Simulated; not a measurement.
# ClF2H5N2Zr: the cost of one run

All numbers below are computed with an electronic-structure code (RKS B3LYP/def2-SVP).

### 1 The starting structure

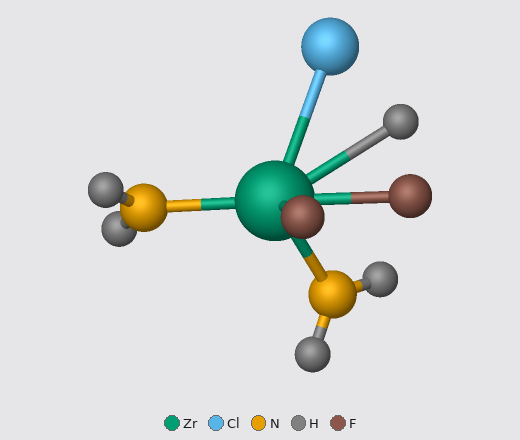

The starting structure, seen from a chosen angle (zirconium teal, chlorine blue, nitrogen amber, hydrogen grey, fluorine brown).

As a file:

```xyz
11

Zr    0.0000    0.0000    0.0000
Cl    0.0000    0.0000    2.8700
N     2.0840    0.0000   -0.7359
H     2.5823   -0.9180   -0.9166
H     2.5853    0.9180   -0.9082
F    -0.9326    1.6157   -0.6593
N    -1.0409   -1.8034   -0.7359
H    -1.5759   -2.4197   -0.0595
H    -1.0055   -2.0526   -1.7656
F    -2.1637    0.0000    0.7189
H    -1.5793    0.0000    1.9315
```

### 2 A restrained relaxation towards end A

Springs on the bonds that form and break draw the guess towards this end; the thresholds are loose.

input.yaml

```yaml
crystal:
  periodic: [false, false, false]
  atoms:
    - { symbol: Zr, position_ang: [0.0, 0.0, 0.0] }
    - { symbol: Cl, position_ang: [0.0, 0.0, 2.87] }
    - { symbol: "N", position_ang: [2.084, 0.0, -0.7359] }
    - { symbol: H, position_ang: [2.5823, -0.918, -0.9166] }
    - { symbol: H, position_ang: [2.5853, 0.918, -0.9082] }
    - { symbol: F, position_ang: [-0.9326, 1.6157, -0.6593] }
    - { symbol: "N", position_ang: [-1.0409, -1.8034, -0.7359] }
    - { symbol: H, position_ang: [-1.5759, -2.4197, -0.0595] }
    - { symbol: H, position_ang: [-1.0055, -2.0526, -1.7656] }
    - { symbol: F, position_ang: [-2.1637, 0.0, 0.7189] }
    - { symbol: H, position_ang: [-1.5793, 0.0, 1.9315] }
basis:
  gaussian: { orbitals: def2-SVP }
hamiltonian:
  xc: b3lyp
relax:
  f_tol: 0.15
  max_steps: 25
  restrain:
    - { distance: [0, 9], at: 3.18, k: 30.0 }
    - { distance: [10, 1], at: 2.57, k: 30.0 }
    - { distance: [0, 1], at: 2.52, k: 30.0 }
    - { distance: [10, 9], at: 0.92, k: 30.0 }
```

The run is started by

```sh
$ dft run input.yaml --threads 4 --pin off --max-ram 5120MiB --backend cpu --events-out ev --progress --plain --runs-dir out
```

Q: Estimate wall time and peak memory on 4 threads of Arm Neoverse V1, shared host.

About 34 s, with a peak of 0.35 GiB.
